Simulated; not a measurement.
**Molecular dynamics, with input and output: CH4F2OSi**

- system: CH4F2OSi
- method: RKS PBE-D4/def2-SVP

One setting was made poor on purpose. It belongs to a series of runs on one base structure; here: dynamics from the last frame of an earlier run. Figures and captions count atoms from 1; the log counts them from 0 in places.

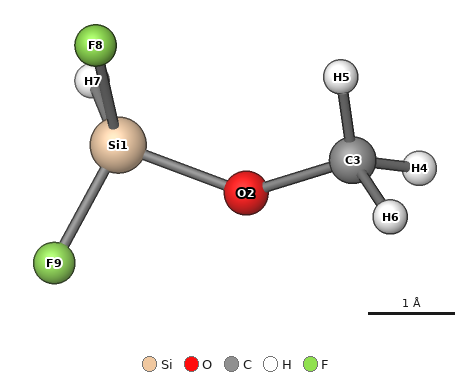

The starting structure (ball-and-stick view, seen at an oblique angle; atoms are numbered from 1 in the order of the input). Bond lengths as drawn: C–H 1.06 to 1.13 Å, C–O 1.45 Å, F–Si 1.59 to 1.69 Å, H–Si 1.51 Å and O–Si 1.62 Å.

**Input file**
```yaml
crystal:
  periodic: [false, false, false]
  atoms:
    - { symbol: Si, position_ang: [-0.020327, 0.01806, -0.041096] }
    - { symbol: O, position_ang: [-0.28005, -0.488208, 1.47454] }
    - { symbol: C, position_ang: [-0.817622, 0.002476, 2.726569] }
    - { symbol: H, position_ang: [-0.121768, -0.183063, 3.500763] }
    - { symbol: H, position_ang: [-1.206714, 1.046997, 2.577177] }
    - { symbol: H, position_ang: [-1.697853, -0.533608, 3.189115] }
    - { symbol: H, position_ang: [1.340413, 0.576329, -0.378326] }
    - { symbol: F, position_ang: [-1.034793, 1.345451, -0.310648] }
    - { symbol: F, position_ang: [-0.461529, -1.330472, -0.76578] }
basis:
  gaussian: { orbitals: def2-SVP }
hamiltonian:
  xc: pbe
  dispersion: d4
md:
  timestep: 2.0
  n_steps: 40
  ensemble: nve_milne
  temperature: 1500.0
  initial_velocities: maxwell_boltzmann
  seed: 110899
```

Run on 2 threads of Arm Neoverse V1, 24 GiB of memory available, shared host.

Launch command:
```bash
dft run input.yaml --threads 2 --pin off --max-ram 3072MiB --backend cpu --events-out ev --progress --plain --runs-dir out
```

**What the program printed**
```
Engine: dft, aarch64-unknown-linux-gnu
Functional definition: PBE
  parameter kappa = 0.804
  parameter beta = 0.06672455060314922
  exchange = pbe_x(kappa = kappa, mu = beta*pi^2/3)
  correlation = pbe_c(beta = beta)
1025 factors; their error is unknown
mean field evaluation 1: about -16434.3517 eV, gradient 6.4e1 eV
mean field evaluation 2: about -16411.8059 eV, gradient 1.3e2 eV
mean field evaluation 4: about -16441.8628 eV, gradient 8.7e0 eV
mean field evaluation 8: about -16441.9879 eV, gradient 1.2e-1 eV
mean field evaluation 16: about -16441.9228 eV, gradient 8.3e-5 eV
mean field -16441.92280003 eV, -604.2295181657 hartree, gradient 1.7e-5 eV, S^2 0.000000; 0 other end points of the search recorded, 0 dependent functions left out
the calculation of the forces begins
reference -16441.92283175 eV, -604.2295193314 hartree; 25, 25 occupied and 69, 69 virtual orbitals, 1025 factors
md step     0: t =     0.00 fs  T =  1500.0 K  F+E_penalty+E_count = -16442.07796560 eV  E_kin = 1.357230 eV  conserved = -16440.72073562 eV  (27 SCF iters)
these checks for a lower state are left out or cut short: starts, cluster_reference, orbital_swaps, neighbouring_geometries, increment
1025 factors; their error is unknown
mean field -16441.86426099 eV, -604.2273668955 hartree, gradient 2.2e-5 eV, S^2 0.000000; 0 other end points of the search recorded, 0 dependent functions left out
[... from here on the field's lines of each further geometry are left out, up to the last ...]
md step     1: t =     2.00 fs  T =  1465.0 K  F+E_penalty+E_count = -16442.01857596 eV  E_kin = 1.325591 eV  conserved = -16440.69298477 eV  (29 SCF iters, 7 dispersion substeps)
md step     2: t =     4.00 fs  T =  1468.0 K  F+E_penalty+E_count = -16441.92495294 eV  E_kin = 1.328291 eV  conserved = -16440.59666147 eV  (29 SCF iters, 7 dispersion substeps)
md step     3: t =     6.00 fs  T =   824.5 K  F+E_penalty+E_count = -16441.46896809 eV  E_kin = 0.746008 eV  conserved = -16440.72296007 eV  (29 SCF iters, 7 dispersion substeps)
md step     4: t =     8.00 fs  T =   484.5 K  F+E_penalty+E_count = -16441.07702887 eV  E_kin = 0.438422 eV  conserved = -16440.63860736 eV  (30 SCF iters, 7 dispersion substeps)
md step     5: t =    10.00 fs  T =   743.3 K  F+E_penalty+E_count = -16441.25805481 eV  E_kin = 0.672545 eV  conserved = -16440.58550934 eV  (29 SCF iters, 7 dispersion substeps)
md step     6: t =    12.00 fs  T =   853.2 K  F+E_penalty+E_count = -16441.30082516 eV  E_kin = 0.771996 eV  conserved = -16440.52882888 eV  (29 SCF iters, 7 dispersion substeps)
md step     7: t =    14.00 fs  T =  1409.3 K  F+E_penalty+E_count = -16441.75686400 eV  E_kin = 1.275131 eV  conserved = -16440.48173251 eV  (28 SCF iters, 7 dispersion substeps)
md step     8: t =    16.00 fs  T =  1181.4 K  F+E_penalty+E_count = -16441.77768571 eV  E_kin = 1.068942 eV  conserved = -16440.70874419 eV  (29 SCF iters, 7 dispersion substeps)
md step     9: t =    18.00 fs  T =  1246.9 K  F+E_penalty+E_count = -16441.41360150 eV  E_kin = 1.128250 eV  conserved = -16440.28535139 eV  (29 SCF iters, 7 dispersion substeps)
md step    10: t =    20.00 fs  T =   859.7 K  F+E_penalty+E_count = -16441.36237390 eV  E_kin = 0.777869 eV  conserved = -16440.58450535 eV  (29 SCF iters, 7 dispersion substeps)
md step    11: t =    22.00 fs  T =  1134.8 K  F+E_penalty+E_count = -16441.41374002 eV  E_kin = 1.026815 eV  conserved = -16440.38692478 eV  (29 SCF iters, 7 dispersion substeps)
md step    12: t =    24.00 fs  T =   927.2 K  F+E_penalty+E_count = -16441.49856760 eV  E_kin = 0.838964 eV  conserved = -16440.65960364 eV  (28 SCF iters, 7 dispersion substeps)
md step    13: t =    26.00 fs  T =  1143.0 K  F+E_penalty+E_count = -16441.45592197 eV  E_kin = 1.034179 eV  conserved = -16440.42174292 eV  (29 SCF iters, 7 dispersion substeps)
md step    14: t =    28.00 fs  T =  1876.8 K  F+E_penalty+E_count = -16441.83551944 eV  E_kin = 1.698129 eV  conserved = -16440.13739011 eV  (28 SCF iters, 7 dispersion substeps)
md step    15: t =    30.00 fs  T =  1222.5 K  F+E_penalty+E_count = -16441.71747830 eV  E_kin = 1.106122 eV  conserved = -16440.61135646 eV  (28 SCF iters, 7 dispersion substeps)
md step    16: t =    32.00 fs  T =  1399.7 K  F+E_penalty+E_count = -16441.82233576 eV  E_kin = 1.266482 eV  conserved = -16440.55585390 eV  (28 SCF iters, 7 dispersion substeps)
md step    17: t =    34.00 fs  T =  1167.0 K  F+E_penalty+E_count = -16441.75519493 eV  E_kin = 1.055882 eV  conserved = -16440.69931273 eV  (28 SCF iters, 7 dispersion substeps)
md step    18: t =    36.00 fs  T =   927.1 K  F+E_penalty+E_count = -16441.27464566 eV  E_kin = 0.838820 eV  conserved = -16440.43582550 eV  (28 SCF iters, 7 dispersion substeps)
md step    19: t =    38.00 fs  T =  1285.7 K  F+E_penalty+E_count = -16441.65893722 eV  E_kin = 1.163354 eV  conserved = -16440.49558370 eV  (28 SCF iters, 7 dispersion substeps)
md step    20: t =    40.00 fs  T =  1242.1 K  F+E_penalty+E_count = -16441.91407157 eV  E_kin = 1.123851 eV  conserved = -16440.79022014 eV  (27 SCF iters, 7 dispersion substeps)
md step    21: t =    42.00 fs  T =  1306.9 K  F+E_penalty+E_count = -16441.72645730 eV  E_kin = 1.182501 eV  conserved = -16440.54395649 eV  (29 SCF iters, 7 dispersion substeps)
md step    22: t =    44.00 fs  T =  1274.0 K  F+E_penalty+E_count = -16441.81014643 eV  E_kin = 1.152711 eV  conserved = -16440.65743508 eV  (27 SCF iters, 7 dispersion substeps)
md step    23: t =    46.00 fs  T =  1709.9 K  F+E_penalty+E_count = -16441.91200573 eV  E_kin = 1.547162 eV  conserved = -16440.36484394 eV  (28 SCF iters, 7 dispersion substeps)
md step    24: t =    48.00 fs  T =  1412.7 K  F+E_penalty+E_count = -16441.96668615 eV  E_kin = 1.278263 eV  conserved = -16440.68842269 eV  (28 SCF iters, 7 dispersion substeps)
md step    25: t =    50.00 fs  T =  1311.3 K  F+E_penalty+E_count = -16441.87180925 eV  E_kin = 1.186448 eV  conserved = -16440.68536156 eV  (30 SCF iters, 7 dispersion substeps)
md step    26: t =    52.00 fs  T =  1346.9 K  F+E_penalty+E_count = -16441.75065818 eV  E_kin = 1.218674 eV  conserved = -16440.53198407 eV  (29 SCF iters, 7 dispersion substeps)
md step    27: t =    54.00 fs  T =   758.3 K  F+E_penalty+E_count = -16441.36664162 eV  E_kin = 0.686165 eV  conserved = -16440.68047710 eV  (31 SCF iters, 7 dispersion substeps)
md step    28: t =    56.00 fs  T =  1036.6 K  F+E_penalty+E_count = -16441.46383202 eV  E_kin = 0.937919 eV  conserved = -16440.52591276 eV  (30 SCF iters, 7 dispersion substeps)
md step    29: t =    58.00 fs  T =   921.6 K  F+E_penalty+E_count = -16441.62079231 eV  E_kin = 0.833898 eV  conserved = -16440.78689428 eV  (31 SCF iters, 7 dispersion substeps)
md step    30: t =    60.00 fs  T =   990.4 K  F+E_penalty+E_count = -16441.54020741 eV  E_kin = 0.896115 eV  conserved = -16440.64409277 eV  (30 SCF iters, 7 dispersion substeps)
md step    31: t =    62.00 fs  T =  1130.4 K  F+E_penalty+E_count = -16441.73017498 eV  E_kin = 1.022836 eV  conserved = -16440.70733854 eV  (30 SCF iters, 7 dispersion substeps)
md step    32: t =    64.00 fs  T =  1055.9 K  F+E_penalty+E_count = -16441.63877853 eV  E_kin = 0.955378 eV  conserved = -16440.68340056 eV  (29 SCF iters, 7 dispersion substeps)
md step    33: t =    66.00 fs  T =   757.9 K  F+E_penalty+E_count = -16441.28657236 eV  E_kin = 0.685802 eV  conserved = -16440.60077065 eV  (31 SCF iters, 7 dispersion substeps)
md step    34: t =    68.00 fs  T =   784.5 K  F+E_penalty+E_count = -16441.39040326 eV  E_kin = 0.709856 eV  conserved = -16440.68054741 eV  (31 SCF iters, 7 dispersion substeps)
md step    35: t =    70.00 fs  T =  1080.3 K  F+E_penalty+E_count = -16441.52824728 eV  E_kin = 0.977507 eV  conserved = -16440.55074017 eV  (28 SCF iters, 7 dispersion substeps)
md step    36: t =    72.00 fs  T =   967.4 K  F+E_penalty+E_count = -16441.65662459 eV  E_kin = 0.875299 eV  conserved = -16440.78132534 eV  (28 SCF iters, 7 dispersion substeps)
md step    37: t =    74.00 fs  T =  1215.2 K  F+E_penalty+E_count = -16441.87524769 eV  E_kin = 1.099495 eV  conserved = -16440.77575287 eV  (28 SCF iters, 7 dispersion substeps)
md step    38: t =    76.00 fs  T =  1347.9 K  F+E_penalty+E_count = -16441.87463044 eV  E_kin = 1.219574 eV  conserved = -16440.65505622 eV  (28 SCF iters, 7 dispersion substeps)
md step    39: t =    78.00 fs  T =   841.3 K  F+E_penalty+E_count = -16441.47833395 eV  E_kin = 0.761210 eV  conserved = -16440.71712404 eV  (29 SCF iters, 7 dispersion substeps)
the calculation of the forces begins
reference -16441.26970460 eV, -604.2055173510 hartree; 25, 25 occupied and 69, 69 virtual orbitals, 1025 factors
1025 factors; their error is unknown
mean field evaluation 352: about -16441.2697 eV, gradient 8.1e-5 eV
mean field -16441.26967294 eV, -604.2055161877 hartree, gradient 2.5e-5 eV, S^2 0.000000; 1 other end points of the search recorded, 0 dependent functions left out
the calculation of the forces begins
reference -16441.26970460 eV, -604.2055173510 hartree; 25, 25 occupied and 69, 69 virtual orbitals, 1025 factors
md step    40: t =    80.00 fs  T =   949.6 K  F+E_penalty+E_count = -16441.42561203 eV  E_kin = 0.859231 eV  conserved = -16440.56638123 eV  (26 SCF iters, 7 dispersion substeps)
```

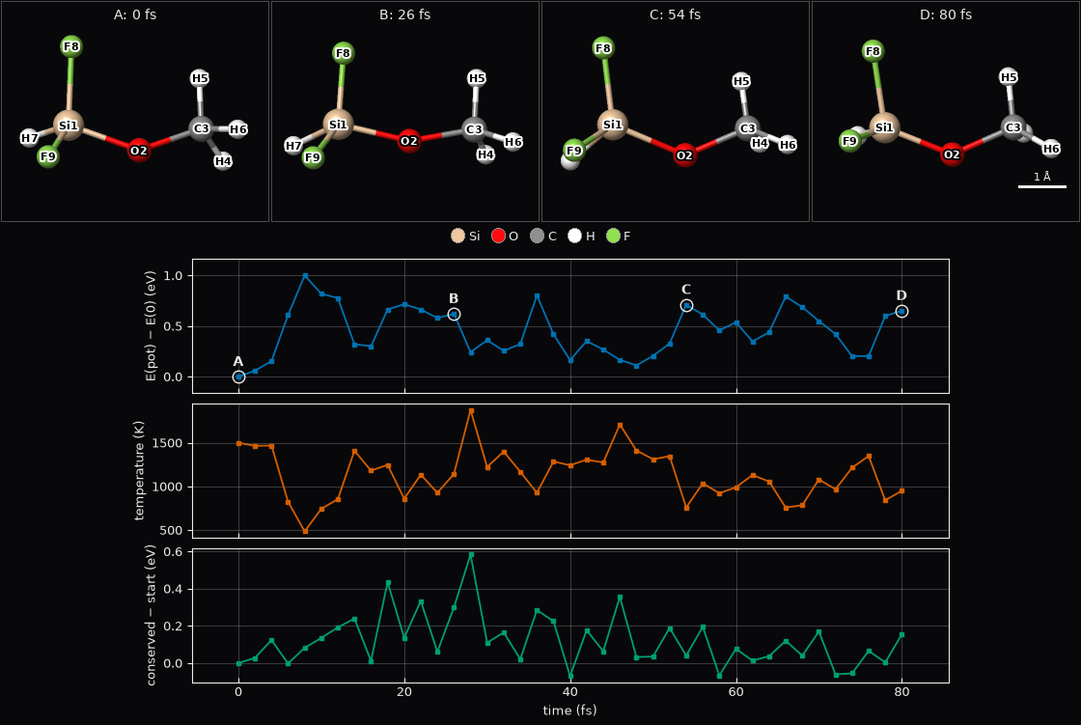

Frames of the molecular dynamics (ball-and-stick, seen at a tilt) above the curves, on which the letters mark them. The trajectory kept here has 41 frames over 80 fs. The temperature starts at 1500 K, ranges from 485 to 1877 K and averages 1116 K over the second half. The potential energy ends 0.652 eV above its first value. The conserved quantity stays within 0.65 eV. After an unweighted best fit of the last frame on the first, the root-mean-square displacement is 0.35 Å, and H4 has moved furthest (0.61 Å).

```
Total energy: -16441.42564369 eV, -604.2112480070 hartree
Atom 0 at    -0.020469    -0.048383     0.116836 Å, force    -1.066484     3.194051    -2.835744 eV/Å
Atom 1 at    -0.155904    -0.485570     1.618282 Å, force    -1.523598    -0.978211     3.238888 eV/Å
Atom 2 at    -0.878153     0.031032     2.772146 Å, force     3.667257     2.126274     0.597850 eV/Å
Atom 3 at    -0.010604     0.671657     3.391148 Å, force    -1.632909    -2.135051    -0.549881 eV/Å
Atom 4 at    -1.357878     0.982614     2.487677 Å, force    -1.417830    -0.529320    -0.244031 eV/Å
Atom 5 at    -1.390441    -0.750695     3.405573 Å, force     0.217904     0.651430    -0.677185 eV/Å
Atom 6 at     1.262893     0.645871     0.046327 Å, force     0.817214    -0.435050    -0.485941 eV/Å
Atom 7 at    -1.011356     1.148334    -0.518830 Å, force     0.381248    -0.091738     1.333762 eV/Å
Atom 8 at    -0.561108    -1.089513    -0.964379 Å, force     0.557199    -1.802385    -0.377718 eV/Å
Dipole moment:     0.103184     0.003834     0.616008 e Å
```

**Trajectory as extended XYZ (Å, eV, eV/Å), 11 of the 41 frames kept, from step=0 to step=40**
```
9
Properties=species:S:1:pos:R:3:forces:R:3 step=0 time_fs=0.0 energy=-16442.07797 temperature=1500.0
Si   -0.0203    0.0181   -0.0411   -0.8859   2.4186   0.6525
O    -0.2800   -0.4882    1.4745   -0.5742  -0.1346   2.3132
C    -0.8176    0.0025    2.7266   -1.4654   0.3588  -1.8406
H    -0.1218   -0.1831    3.5008    1.7459   0.5231   1.2030
H    -1.2067    1.0470    2.5772    0.6551  -0.2294   0.4483
H    -1.6979   -0.5336    3.1891    0.0092  -0.4088  -1.2261
H     1.3404    0.5763   -0.3783   -0.3097  -0.5427  -0.0416
F    -1.0348    1.3455   -0.3106    0.8606  -1.4961  -0.0388
F    -0.4615   -1.3305   -0.7658   -0.0356  -0.4887  -1.4699
9
Properties=species:S:1:pos:R:3:forces:R:3 step=4 time_fs=8.0 energy=-16441.07703 temperature=484.5
Si    0.0417   -0.0003   -0.0938   -3.0680   2.3217   2.7461
O    -0.3693   -0.4410    1.5141    2.8040   1.0228  -2.2441
C    -0.8153    0.0175    2.7666    1.0142  -2.1223   1.5596
H    -0.0599    0.0051    3.7646   -1.1536  -0.5840  -2.5464
H    -1.1991    1.0180    2.8574   -0.8049   1.0955  -0.6365
H    -1.5522   -0.8215    2.7439   -0.7130   0.8396   2.1231
H     1.3915    0.2917   -0.6517   -0.0842   0.1744   0.2320
F    -1.0734    1.3697   -0.2659    2.2140  -2.3809  -0.3117
F    -0.4550   -1.3549   -0.7820   -0.2085  -0.3668  -0.9221
9
Properties=species:S:1:pos:R:3:forces:R:3 step=8 time_fs=16.0 energy=-16441.77769 temperature=1181.4
Si    0.0392    0.0262   -0.0915   -3.1380  -0.8686   1.5992
O    -0.3730   -0.3631    1.4958    0.6927  -0.2210  -0.4377
C    -0.8353   -0.0084    2.8070   -1.8190  -0.2006  -1.6351
H     0.0313   -0.0658    3.4289    0.7881   0.0890   1.3154
H    -1.3388    0.9996    2.8325    0.5556  -0.1926  -0.0774
H    -1.6867   -0.7186    3.1735    1.3599   0.5172  -0.6287
H     1.3761    0.1157   -0.7628   -0.0678   0.6367   0.5731
F    -1.0451    1.3220   -0.2320    1.4924  -1.0348  -0.8362
F    -0.4535   -1.3871   -0.8272    0.1362   1.2746   0.1273
9
Properties=species:S:1:pos:R:3:forces:R:3 step=12 time_fs=24.0 energy=-16441.49857 temperature=927.2
Si   -0.0249    0.0342   -0.0562    0.8596  -3.7183  -0.6299
O    -0.3437   -0.2956    1.4649   -0.7044  -1.9943   2.9915
C    -0.8620   -0.0342    2.7965    3.1794   3.1507  -1.1708
H     0.0900   -0.0637    3.4227   -0.7323   0.6699  -0.1572
H    -1.3011    1.0212    2.7215    0.4397  -0.8659   0.5543
H    -1.5079   -0.6082    3.4368   -1.3227  -1.7904  -0.7767
H     1.3551    0.2830   -0.5730   -0.1552   0.1984   0.3449
F    -0.9763    1.2482   -0.2259   -1.7841   2.6751  -1.5866
F    -0.4488   -1.3815   -0.8705    0.2200   1.6749   0.4304
9
Properties=species:S:1:pos:R:3:forces:R:3 step=16 time_fs=32.0 energy=-16441.82234 temperature=1399.7
Si   -0.0782   -0.0260   -0.0257    1.8348  -0.0196   0.7140
O    -0.3298   -0.2938    1.5251    1.2223  -1.1019  -0.6009
C    -0.8051    0.0042    2.7484    0.6827  -0.9245   2.9302
H     0.0715    0.2036    3.5744   -1.3884  -1.1430  -1.4754
H    -1.2554    0.9973    2.8327   -1.0846   0.3392  -0.3624
H    -1.4826   -0.9143    2.9948    0.6125   1.6871   0.6639
H     1.2903    0.5328   -0.2287    0.1236  -0.6482  -0.3325
F    -0.9551    1.2472   -0.2685   -1.8916   1.8282  -1.3148
F    -0.4380   -1.3273   -0.9022   -0.1112  -0.0172  -0.2222
9
Properties=species:S:1:pos:R:3:forces:R:3 step=20 time_fs=40.0 energy=-16441.91407 temperature=1242.1
Si   -0.0945   -0.0851    0.0171    0.8018   4.7977   0.2186
O    -0.2727   -0.3365    1.5697    0.8407  -0.5234  -0.2446
C    -0.7720    0.0517    2.7762   -2.2192  -2.2227   1.1803
H     0.0022    0.0753    3.5851   -0.2700   0.2916  -0.3321
H    -1.5073    0.8756    2.7805    0.5516   0.8492  -0.2453
H    -1.4935   -0.8124    2.9576    0.4530   0.5030   1.1102
H     1.2976    0.4602   -0.0546    0.0515  -0.5809  -0.6313
F    -0.9899    1.2994   -0.3514    0.3661  -1.6076  -0.0143
F    -0.4310   -1.2744   -0.9427   -0.5756  -1.5068  -1.0414
9
Properties=species:S:1:pos:R:3:forces:R:3 step=24 time_fs=48.0 energy=-16441.96669 temperature=1412.7
Si   -0.0943   -0.0565    0.0572    0.0795   1.5736  -2.6653
O    -0.1863   -0.4027    1.6106   -1.5050  -0.7281   2.6808
C    -0.8416    0.0318    2.8525    0.9831   2.1519  -1.7346
H    -0.0150    0.1410    3.5791    0.2397   0.9314  -0.1187
H    -1.4402    0.9917    2.5883    0.9299  -1.0711   0.8064
H    -1.4562   -0.6126    3.4561   -1.1689  -1.6060  -0.5668
H     1.3673    0.1102   -0.2139   -0.2005   0.3681   0.0064
F    -1.0171    1.3083   -0.4355    1.1346  -1.9544   0.9188
F    -0.4411   -1.2590   -1.0080   -0.4924   0.3345   0.6729
9
Properties=species:S:1:pos:R:3:forces:R:3 step=28 time_fs=56.0 energy=-16441.46383 temperature=1036.6
Si   -0.0906    0.0060    0.0507    0.0982  -2.7185  -0.2732
O    -0.1484   -0.4898    1.7298   -0.9992   0.7647  -1.7207
C    -0.8735    0.0308    2.8874    2.3631   1.3415   0.2539
H    -0.0203    0.5495    3.5191   -1.0618  -1.7545   0.0100
H    -1.2627    1.0431    2.6410   -1.4478  -0.5508  -0.2739
H    -1.5361   -0.7426    3.4592    0.9616   1.2559  -1.0264
H     1.3405   -0.0588   -0.3845    0.0300   0.8988   0.5343
F    -1.0109    1.2591   -0.4924    0.4558  -0.3884   0.8785
F    -0.4680   -1.2367   -1.0547   -0.3999   1.1514   1.6176
9
Properties=species:S:1:pos:R:3:forces:R:3 step=32 time_fs=64.0 energy=-16441.63878 temperature=1055.9
Si   -0.0841    0.0159    0.0376    1.0283  -3.0050   1.6191
O    -0.1460   -0.5481    1.7894    0.0969   2.0000  -3.4487
C    -0.8266    0.0965    2.8761    0.0746  -1.4525   0.7739
H    -0.1266    0.4123    3.7657   -0.9624  -0.2872  -1.5626
H    -1.6123    0.8150    2.6216    0.3325   1.1535  -0.4406
H    -1.5098   -0.7116    3.1954    0.1106  -0.2520   0.9934
H     1.3497    0.2576   -0.2857   -0.0521   0.1938   0.2206
F    -0.9926    1.1971   -0.5224   -0.8020   1.1465   0.4558
F    -0.5055   -1.1809   -1.0516    0.1735   0.5028   1.3892
9
Properties=species:S:1:pos:R:3:forces:R:3 step=36 time_fs=72.0 energy=-16441.65662 temperature=967.4
Si   -0.0566   -0.0296    0.0579    0.5860   1.5679   2.3466
O    -0.1452   -0.5373    1.7295   -0.1814   1.1785  -1.6593
C    -0.8247    0.1033    2.8437   -2.8045  -1.5050  -2.5047
H    -0.2506    0.3325    3.6984    1.9100   1.5299   0.8588
H    -1.6580    0.8124    2.4815    1.3762  -0.1633   0.6516
H    -1.3990   -0.6945    3.3370   -0.6476  -0.5998  -0.1318
H     1.2859    0.6693   -0.0451   -0.1172  -0.8945  -0.2584
F    -0.9951    1.1651   -0.5347   -0.4768   0.4239   0.8529
F    -0.5388   -1.1133   -1.0077    0.3553  -1.5376  -0.1557
9
Properties=species:S:1:pos:R:3:forces:R:3 step=40 time_fs=80.0 energy=-16441.42561 temperature=949.6
Si   -0.0205   -0.0484    0.1168   -1.0665   3.1941  -2.8357
O    -0.1559   -0.4856    1.6183   -1.5236  -0.9782   3.2389
C    -0.8782    0.0310    2.7721    3.6673   2.1263   0.5978
H    -0.0106    0.6717    3.3911   -1.6329  -2.1351  -0.5499
H    -1.3579    0.9826    2.4877   -1.4178  -0.5293  -0.2440
H    -1.3904   -0.7507    3.4056    0.2179   0.6514  -0.6772
H     1.2629    0.6459    0.0463    0.8172  -0.4350  -0.4859
F    -1.0114    1.1483   -0.5188    0.3812  -0.0917   1.3338
F    -0.5611   -1.0895   -0.9644    0.5572  -1.8024  -0.3777
```

**Key numbers**

| quantity | value |
| --- | --- |
| outcome | finished |
| mean temperature over the second half | 1116 K |
| trajectory | 40 steps, 80 fs |
| ensemble | nve_milne |
| temperature in the input | 1500.0 K |
| time step | 2.0 fs |
| potential energy (last step) | −16441.4256 eV |
| mean-field energy (last step) | −16441.2697 eV |
| largest force (length of the vector) (last step) | 4.402 eV/Å |
| wall time | 57 s (CPU time 1.9 min) |
| peak memory | 0.11 GiB |

**Notes**

A deliberately poor setting: time step. So short a trajectory is not equilibrated.
